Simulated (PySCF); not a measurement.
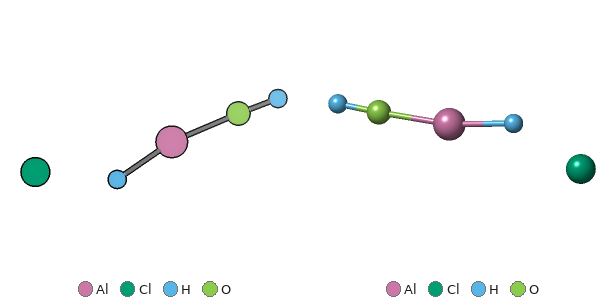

The picture comes from a calculation with PySCF.

Both panels show the same species.

Geometry: start.

What does the picture show?

It has 5 atoms: 1 aluminium, 1 chlorine, 2 hydrogen and 1 oxygen (AlClH₂O). Judged by distances it falls into 2 fragments: AlH2O, Cl. All atoms lie on one plane. Coordination, clear cases only: 1 O linear.

The PBE0-D4/def2-SVP run behind this (5 atoms in its input) took 47 s of wall time on 4 threads of AMD EPYC. The host was shared with other jobs.
